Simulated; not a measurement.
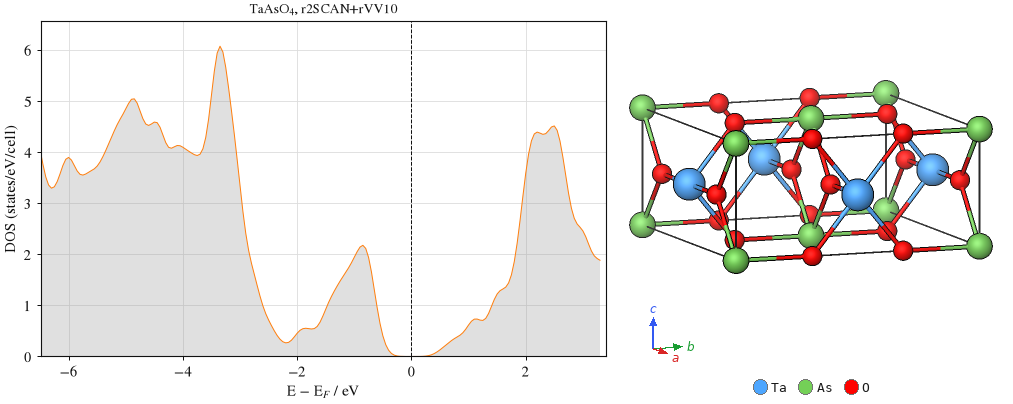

Density of states, beside the structure. Energies are counted from the Fermi level. The curve is built from the levels of the k mesh with Gaussians 0.3 eV wide, which also blur the band edges.

Structure: TaAsO4, space group Cmmm, 6 atoms in the cell, AlSbO4-65 type type; a = 4.80 Å, b = 4.80 Å, c = 3.11 Å, α = 90.00°, β = 90.00°, γ = 88.61°.

DFT, r2SCAN+rVV10, plane waves, PAW, no spin polarisation, 6×6×10 k mesh, Fermi-Dirac smearing of 0.03 eV.

Q: Is there a gap at the Fermi level, and how wide?

A: There is a gap; over the k points computed it is 0.99 eV (indirect; the smallest direct gap is 1.27 eV).

Q: Where is the tallest peak of the filled states in the window?

A: Within the window shown, the tallest peak of the filled states lies 2.9 eV under the valence-band top, at about 6.1 states per eV and cell.

Spin-orbit coupling is left out, which matters for Ta.

Time and hardware: the r2SCAN+rVV10 single point behind this (6 atoms in its input) took 21 s of wall time on 2 threads of Arm Neoverse V1. The host was shared, and the program was a development build.
